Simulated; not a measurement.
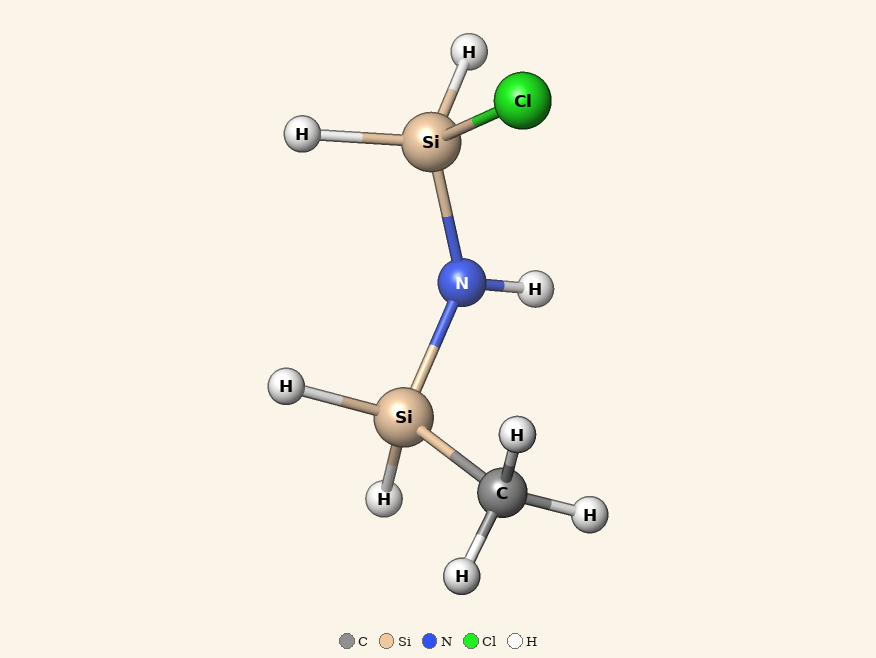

The structure as it stands in the input.

Input:

```yaml
crystal:
  periodic: [false, false, false]
  atoms:
    - {symbol: C, position_ang: [-0.516110, -0.174613, 2.008174]}
    - {symbol: Si, position_ang: [0.277578, 0.869072, 0.684410]}
    - {symbol: N, position_ang: [-0.308002, 0.508642, -0.913385]}
    - {symbol: Si, position_ang: [0.397439, -0.545385, -2.053584]}
    - {symbol: Cl, position_ang: [-0.000384, -2.540311, -1.669116]}
    - {symbol: H, position_ang: [-0.109229, 0.074678, 2.992119]}
    - {symbol: H, position_ang: [-0.336517, -1.235718, 1.819448]}
    - {symbol: H, position_ang: [-1.596817, -0.013982, 2.041683]}
    - {symbol: H, position_ang: [0.025359, 2.308282, 0.969518]}
    - {symbol: H, position_ang: [1.742138, 0.618735, 0.637537]}
    - {symbol: H, position_ang: [-1.264109, 0.775659, -1.105745]}
    - {symbol: H, position_ang: [-0.158419, -0.270483, -3.397048]}
    - {symbol: H, position_ang: [1.867573, -0.409477, -1.999010]}
basis:
  gaussian: {orbitals: "6-31G*"}
hamiltonian: {xc: {name: BLYP}}
md: {timestep: 0.5 fs, n_steps: 50, ensemble: nve, temperature: 1000, initial_velocities: maxwell_boltzmann, seed: 577}
```

It was started with:

```sh
dft run in.yaml --threads 4 --pin off --events-out ev --progress --plain --max-ram 10444MiB
```

Result (its end):

```
mean field -30933.92423273 eV, -1136.8007477857 hartree, gradient 1.6e-5 eV, S^2 0.000000; 1 other end points of the search recorded, 0 dependent functions left out
the calculation of the forces begins
reference -30933.92461052 eV, -1136.8007616696 hartree; 33, 33 occupied and 70, 70 virtual orbitals, 1342 factors
md step    50: t =    25.00 fs  T =   524.6 K  F+E_penalty+E_count = -30933.92423273 eV  E_kin = 0.745962 eV  conserved = -30933.17827088 eV  (30 SCF iters)
Total energy: -30933.92461052 eV, -1136.8007616696 hartree
Atom 0 at    -0.543541    -0.246630     2.024502 Å, force     0.301228     1.369874     0.526708 eV/Å
Atom 1 at     0.356408     0.844626     0.686874 Å, force    -3.169441     0.483898    -0.629319 eV/Å
Atom 2 at    -0.389565     0.662719    -0.994413 Å, force    -1.111015    -0.426037    -0.215863 eV/Å
Atom 3 at     0.386371    -0.522332    -2.051074 Å, force    -0.572662     0.860131     0.174606 eV/Å
Atom 4 at    -0.003399    -2.584702    -1.645286 Å, force    -0.060337     0.312024    -0.244470 eV/Å
Atom 5 at    -0.481923     0.411995     2.983926 Å, force    -0.182280    -1.268536    -1.099494 eV/Å
Atom 6 at    -0.115208    -1.235088     2.171052 Å, force     0.218394    -0.346874     0.325879 eV/Å
Atom 7 at    -1.619738    -0.387999     1.747001 Å, force     0.539287     0.292650     0.101022 eV/Å
Atom 8 at    -0.282090     2.192937     1.059791 Å, force     0.916635    -0.164222    -0.043863 eV/Å
Atom 9 at     1.803570     0.711768     0.431622 Å, force     0.258174     0.062781     0.287009 eV/Å
Atom 10 at    -1.452072     0.908935    -1.186738 Å, force     2.557676    -0.587253     0.734508 eV/Å
Atom 11 at     0.188988    -0.114878    -3.467364 Å, force    -0.441877    -0.426739    -0.195655 eV/Å
Atom 12 at     1.806762    -0.322867    -1.826056 Å, force     0.746217    -0.161696     0.278933 eV/Å
Dipole moment:    -0.112162     0.305464     0.225324 e Å
```

Self-consistency was reached.

Run time: the run behind this (13 atoms in its input) took 69 s (wall time) on 4 threads of Arm Neoverse V1. The host was shared, so the time is rough. The program was a development build.
